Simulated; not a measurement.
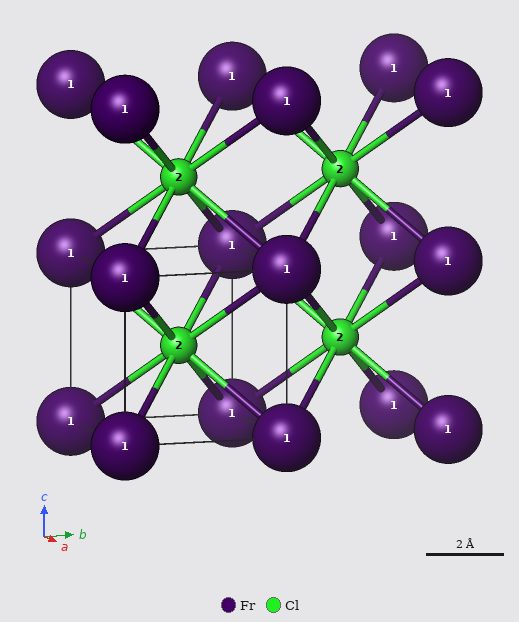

Fig. 1: The structure (ball-and-stick view of the cell of the calculation, repeated 1 × 2 × 2, seen slightly off an axis; atoms are numbered from 1 in the order of the input). Near neighbours in the crystal (not all of them lie inside the picture): Fr has 8 Cl at 3.83 Å; Cl has 8 Fr at 3.83 Å.

## Single-point calculation, with input and output: FrCl

- system: FrCl (2 atoms in the cell)
- method: DFT PBE, scalar-relativistic, plane waves, PAW, no spin polarisation

The structure was built on a prototype by a generator; it need not be a known phase. It belongs to a series of runs on one base structure; here: volume 43.409 Å³/atom. Figures and captions count atoms from 1; the log counts them from 0 in places.

### Input file
```yaml
crystal:
  lattice:
    - [4.4279414707, 0.0, 0.0]
    - [0.0, 4.4279414707, 0.0]
    - [0.0, 0.0, 4.4279414707]
  atoms:
    - { symbol: Fr, position: [0.0, 0.0, 0.0] }
    - { symbol: Cl, position: [0.5, 0.5, 0.5] }
basis:
  ecutwfc: 600
  ecutrho_ratio: 5
kpoints:
  mp_grid: { grid: [4, 4, 4] }
hamiltonian:
  xc: pbe
scf:
  occupations: { method: gaussian, width: 0.05 }
output:
  forces: true
  stress: true
  eigenvalues: true
```

Run on 4 threads of Arm Neoverse N1, 16 GiB of memory available, shared host.

Launched with:
```bash
dft run input.yaml --threads 4 --pin off --max-ram 6144MiB --backend cpu --events-out ev --progress --plain --runs-dir out
```

### What the program printed
```
Engine: dft, aarch64-unknown-linux-gnu
Pseudopotentials: kind: paw
Pseudopotential: Fr, paw, valence charge 19, recommended cutoff 480 eV (normal), Fr.paw
Pseudopotential: Cl, paw, valence charge 7, recommended cutoff 420 eV (normal), Cl.paw
Functional definition: PBE
  parameter kappa = 0.804
  parameter beta = 0.06672455060314922
  exchange = pbe_x(kappa = kappa, mu = beta*pi^2/3)
  correlation = pbe_c(beta = beta)
Crystal: 2 atoms, lattice volume = 86.817 Å³
Basis set: ecut = 600 eV, 2945 PW (Γ), exchange–correlation on 80×80×80 points (8 copies of the dense FFT grid, shifted against one another)
Bands: 17, of which v1, the nominal top of the filled ones, is band 13 counted from 1 (12 counted from 0)
Symmetry: 48 space group operations
Space group: Pm-3m (ITA 221), of the structure as read, at distance tolerance 4.4e-5 Å
k-points: 10 of 64
Non-local potential: Fr, projectors of the file, l = 0: 3, l = 1: 3, l = 2: 3, l = 3: 3
Non-local potential: Cl, projectors of the file, l = 0: 2, l = 1: 2, l = 2: 2
PAW form: soft (Blöchl's): semilocal exchange-correlation on the pseudo side does not see the compensation charge
PAW one-centre angular grid: Fr, 590 points (default); XC on 64 Gauss nodes
PAW one-centre angular grid: Cl, 110 points (default); XC on 64 Gauss nodes
Initial density: superposition of atomic densities (chi_scale 0.1, normalization cell, long waves kept (reshape's long-wave potential 0.00 eV rms))
Initial wavefunctions: pseudopotential atomic-orbital guess
Functional: x = pbe(κ = 0.804, μ = 0.2195149727645171), c = pbe(β = 0.06672455060314922)
SCF iter   1: F=—  HF=-15799.169737 eV  |F-HF|=—  |Δ(HF+E_count)|=         —  Δρ=5.28e-2  dr2=5.13e0  ethr=3.10e-3  ⟨swp⟩=7.1  Hψ=1004  notcnv=0
preconditioner: auto → Resta (q_TF=auto, 2.232 Å⁻¹)  ε∞=3.0  [insulator: Δε(μ)=1.825 eV  Ē_g=10.640 eV  σ=0.050 eV  W_gap=1.00  n_scr=18 (ndim 8)  ℏωp=14.9 eV  f_vac=0.000  D(μ)=0.00/eV (n_scr^D=0)  ε∞_Penn≈3.0]
SCF iter   2: F=—  HF=-15797.530378 eV  |F-HF|=—  |Δ(HF+E_count)|=    1.64e0  Δρ=1.31e-2  dr2=4.22e-1  ethr=3.10e-3  ⟨swp⟩=3.3  Hψ=438  notcnv=0
SCF iter   3: F=—  HF=-15797.362231 eV  |F-HF|=—  |Δ(HF+E_count)|=   1.68e-1  Δρ=5.84e-3  dr2=6.45e-2  ethr=1.62e-3  ⟨swp⟩=3.0  Hψ=306  notcnv=0
SCF iter   4: F=—  HF=-15797.344127 eV  |F-HF|=—  |Δ(HF+E_count)|=   1.81e-2  Δρ=1.50e-3  dr2=2.23e-3  ethr=2.48e-4  ⟨swp⟩=3.0  Hψ=389  notcnv=0
SCF iter   5: F=—  HF=-15797.346037 eV  |F-HF|=—  |Δ(HF+E_count)|=   1.91e-3  Δρ=3.30e-4  dr2=1.14e-4  ethr=8.56e-6  ⟨swp⟩=2.0  Hψ=286  notcnv=0
SCF iter   6: F=—  HF=-15797.346203 eV  |F-HF|=—  |Δ(HF+E_count)|=   1.66e-4  Δρ=5.04e-5  dr2=3.67e-6  ethr=4.39e-7  ⟨swp⟩=2.0  Hψ=237  notcnv=0
SCF iter   7: F=—  HF=-15797.346206 eV  |F-HF|=—  |Δ(HF+E_count)|=   2.88e-6  Δρ=7.61e-6  dr2=4.31e-8  ethr=3.85e-10  ⟨swp⟩=6.5  Hψ=1132  notcnv=0
SCF iter   8: F=-15797.346206 eV  HF=-15797.346206 eV  |F-HF|=1.28e-9  |Δ(HF+E_count)|=   1.13e-7  Δρ=1.24e-6  dr2=1.36e-9  ethr=1.66e-10  ⟨swp⟩=3.0  Hψ=597  notcnv=0
SCF 1 converged in 8 iterations: F = -15797.346206 eV  dr2 = 1.36e-9
  greatest PAW one-centre occupation: 0.994 electrons in one spin orbital (limit 2), on the Fr atom at site 0 (counted from 0), in its partial waves of l = 2
```

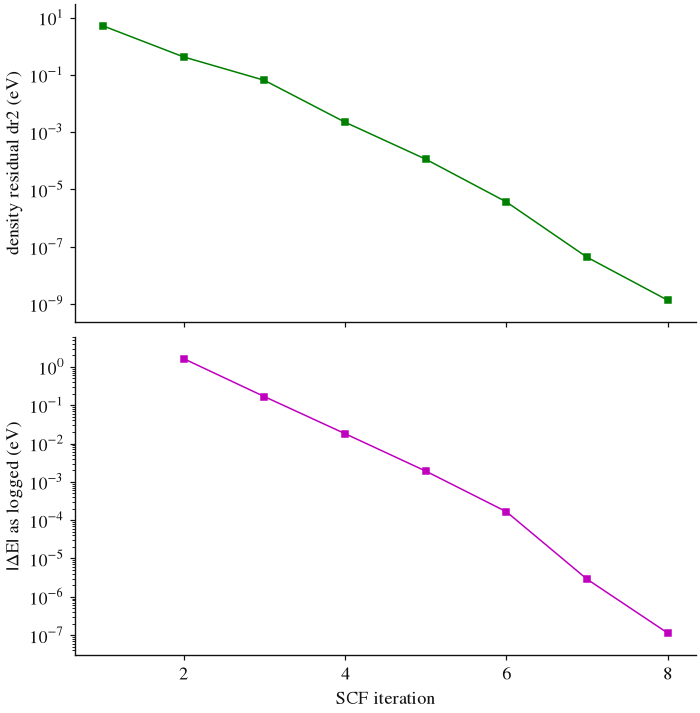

Fig. 2: Convergence of the self-consistent field: density residual dr2 and size of the energy change against the SCF iteration. The residual falls at every step.

```
SCF converged after 8 iterations
Free energy (F): -15797.346206 eV
Harris-Foulkes:  -15797.346206 eV  (|F-HF|=1.28e-9)
Internal energy: -15797.346206 eV  (E = F + TS)
E sigma→0 (E₀):  -15797.346206 eV
Fermi energy:    5.163417 eV
--- Per-component energies (eV) ---
  E_band       = -525.471642
  E_kinetic    = 418.829761
  E_local      = -2987.111155  (includes V_loc(G=0)·N_el)
  E_nonlocal   = 389.937064
  E_hartree    = 1174.554292
  E_xc         = -692.435819
  E_vxc        = -290.695060  (∫ρ·V_xc dr)
  E_paw        = -11862.760799  (= ΣΔE_a)
  E_vpaw       = -405.541073  (= ΣTr[D̂ρ^β])
  E_aug_tail   = 0.000188  (compensation charges beyond the density's cutoff)
  E_ewald      = -2238.359738
  E_smearing   = -0.000000  (= −TS)
  E_closure    = -0.000000  (closes the sum)
  Σ components = -15797.346206   (vs F -15797.346206, Δ=0.00e0)
--- Forces (eV/Å), atoms counted from 1 ---
  atom   1  Fr    -0.00000000     0.00000000     0.00000000
  atom   2  Cl     0.00000000     0.00000000     0.00000000
  max |Σ_I F_I| component: 6.02e-30 eV/Å
--- Stress (GPa, compression-positive) ---
       -1.002855       0.000000       0.000000
        0.000000      -1.002855       0.000000
        0.000000       0.000000      -1.002855
  P = ⅓ Tr σ = -1.0029 GPa (-10.029 kbar)
--- Band table (eV; the first three rows and the last of 10) ---
  k-point 0: bands = ["-47.4497", "-47.4497", "-47.4467", "-47.4467", "-47.4467", "-18.4686", "-8.8524", "-1.9951", "-1.9951", "-1.9951", "3.1423", "3.1423", "3.1423", "7.1839", "8.6844", "8.6844", "13.0920"]
  k-point 1: bands = ["-47.4497", "-47.4496", "-47.4467", "-47.4467", "-47.4467", "-18.4540", "-8.8510", "-2.2692", "-1.9414", "-1.9414", "2.6384", "3.0673", "3.0673", "8.3376", "9.0273", "9.8148", "12.5647"]
  k-point 2: bands = ["-47.4497", "-47.4494", "-47.4468", "-47.4468", "-47.4467", "-18.4393", "-8.8502", "-2.5137", "-1.8858", "-1.8858", "2.2473", "2.9882", "2.9882", "9.5741", "9.5815", "11.2605", "11.7470"]
  k-point 9: bands = ["-47.4493", "-47.4493", "-47.4468", "-47.4468", "-47.4468", "-18.3852", "-8.7494", "-2.4510", "-2.4510", "-2.4510", "2.4023", "2.4023", "2.4023", "11.0550", "11.0550", "11.0550", "12.9944"]
```

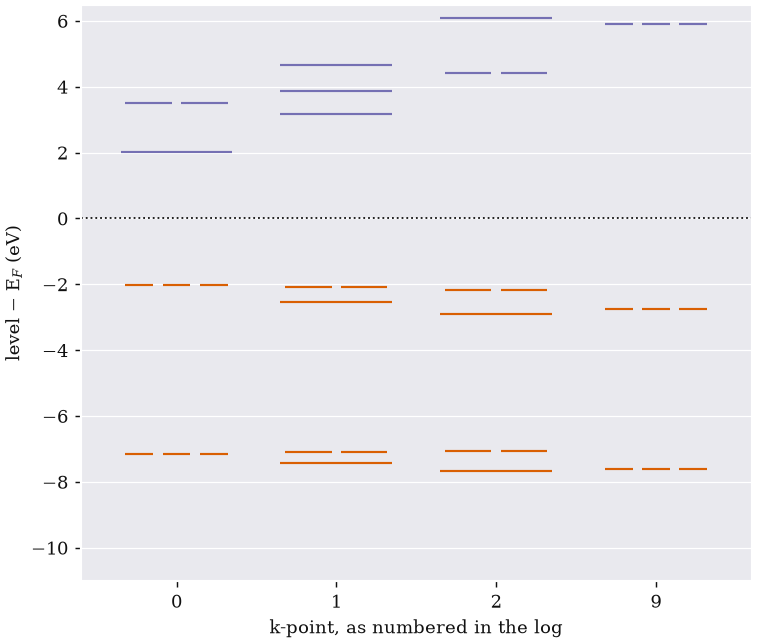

Fig. 3: Kohn–Sham levels near the Fermi level (dotted) at the few k-points that the log prints; levels within 0.02 eV of each other stand side by side. Among these points the highest filled and lowest empty levels are 4.04 eV apart, which is the gap on the mesh.

### Summary

| quantity | value |
| --- | --- |
| outcome | converged |
| space group (tolerance 0.01 Å) | Pm-3m (221) |
| electrons treated | 26 |
| free energy | −15797.3462 eV |
| Fermi energy | 5.163 eV |
| gap on the k-point mesh | 4.04 eV |
| pressure | −1.00 GPa |
| largest force (length of the vector) | under 0.001 eV/Å |
| wall time | 1.4 s (CPU time 4.7 s) |
| peak memory | 0.49 GiB |

### Remarks

Spin–orbit coupling is left out, which matters for Fr.
